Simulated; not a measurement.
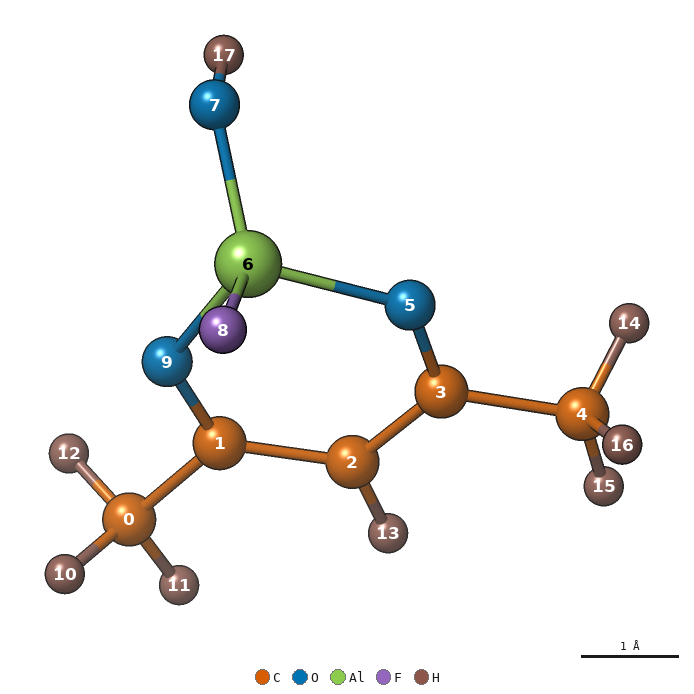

The structure as it stands in the input. Atoms are numbered from 0, in the order of the input.

The calculation was set up as follows.

```yaml
crystal:
  periodic: [false, false, false]
  atoms:
    - {symbol: C, position_ang: [2.022531, -1.262632, -1.317665]}
    - {symbol: C, position_ang: [1.058705, -0.507295, -0.468919]}
    - {symbol: C, position_ang: [-0.237610, -0.253673, -0.917058]}
    - {symbol: C, position_ang: [-1.186149, 0.427129, -0.153773]}
    - {symbol: C, position_ang: [-2.564864, 0.647278, -0.673921]}
    - {symbol: O, position_ang: [-0.956391, 0.893229, 1.010703]}
    - {symbol: Al, position_ang: [0.640197, 0.916333, 1.866990]}
    - {symbol: O, position_ang: [0.583483, 0.254588, 3.425000]}
    - {symbol: F, position_ang: [1.260425, 2.445244, 1.758409]}
    - {symbol: O, position_ang: [1.502529, -0.130547, 0.665700]}
    - {symbol: H, position_ang: [2.888624, -0.626809, -1.518388]}
    - {symbol: H, position_ang: [1.582786, -1.588285, -2.258187]}
    - {symbol: H, position_ang: [2.387012, -2.128659, -0.760112]}
    - {symbol: H, position_ang: [-0.524678, -0.613915, -1.893861]}
    - {symbol: H, position_ang: [-3.284778, 0.233998, 0.036452]}
    - {symbol: H, position_ang: [-2.716325, 0.200355, -1.654399]}
    - {symbol: H, position_ang: [-2.753555, 1.722545, -0.727895]}
    - {symbol: H, position_ang: [0.260356, -0.617483, 3.632826]}
basis:
  gaussian: {orbitals: "6-31G*"}
hamiltonian: {xc: {name: BLYP}}
md: {timestep: 2 fs, n_steps: 50, ensemble: nvt_nose_hoover, temperature: 1000, initial_velocities: maxwell_boltzmann, seed: 147}
```

It was started with:

```sh
dft run in.yaml --threads 4 --pin off --events-out ev --progress --plain --max-ram 66560MiB --backend cpu
```

What the program printed (its end):

```
mean field -20770.43374992 eV, -763.2993616041 hartree, gradient 1.1e-5 eV, S^2 0.000000; 1 other end points of the search recorded, 0 dependent functions left out
the calculation of the forces begins
reference -20770.43418066 eV, -763.2993774333 hartree; 42, 42 occupied and 128, 128 virtual orbitals, 1912 factors
md step    50: t =   100.00 fs  T =   464.9 K  F+E_penalty+E_count = -20770.43374992 eV  E_kin = 0.961498 eV  conserved = -20769.97166978 eV  (61 SCF iters)
Total energy: -20770.43418066 eV, -763.2993774333 hartree
Atom 0 at     2.099466    -1.070734    -1.560678 Å, force     1.084071     1.053630    -0.999930 eV/Å
Atom 1 at     1.087063    -0.571962    -0.471247 Å, force    -0.351854     1.390303    -0.236528 eV/Å
Atom 2 at    -0.248168    -0.085201    -0.946367 Å, force     2.156959    -0.956932     1.626331 eV/Å
Atom 3 at    -1.298578     0.469406    -0.107972 Å, force    -0.031780    -0.632728    -3.130214 eV/Å
Atom 4 at    -2.774902     0.539979    -0.800025 Å, force     1.109030    -2.021085     2.217528 eV/Å
Atom 5 at    -1.077668     0.855605     1.080259 Å, force     0.456000     0.407626     1.558121 eV/Å
Atom 6 at     0.652321     0.872247     1.932806 Å, force     0.635479     0.772601     0.734931 eV/Å
Atom 7 at     0.364681     0.517541     3.680518 Å, force    -0.382827    -0.194897    -0.525520 eV/Å
Atom 8 at     1.611326     2.354658     1.605250 Å, force    -1.527564    -2.121111     0.482132 eV/Å
Atom 9 at     1.594545    -0.432627     0.752834 Å, force    -1.602795     0.515097    -0.445880 eV/Å
Atom 10 at     2.624261    -0.170613    -2.058235 Å, force    -0.901683    -0.348342     0.830691 eV/Å
Atom 11 at     1.672479    -1.547868    -2.475742 Å, force    -0.247683    -0.181388     0.777405 eV/Å
Atom 12 at     3.037663    -1.614451    -1.255566 Å, force    -1.178255    -0.112770     0.521417 eV/Å
Atom 13 at    -0.294397    -0.290926    -2.008045 Å, force    -0.965939     0.084066    -0.267996 eV/Å
Atom 14 at    -2.902842    -0.623329    -0.988149 Å, force    -0.481139     2.120905     0.126776 eV/Å
Atom 15 at    -2.614057     1.037295    -1.760348 Å, force    -0.496539     0.226957    -0.108210 eV/Å
Atom 16 at    -3.601879     0.966445    -0.085864 Å, force     1.486702    -0.617862    -1.420754 eV/Å
Atom 17 at    -0.369128     0.182074     4.300286 Å, force     1.239815     0.615928    -1.740299 eV/Å
Dipole moment:    -0.669156    -0.611706    -0.886836 e Å
```

Self-consistency was reached.

Run time: the run behind this (18 atoms in its input) took 1.9 min of wall time on 4 threads of AMD EPYC 7R13. The host was shared, and the program was a development build.
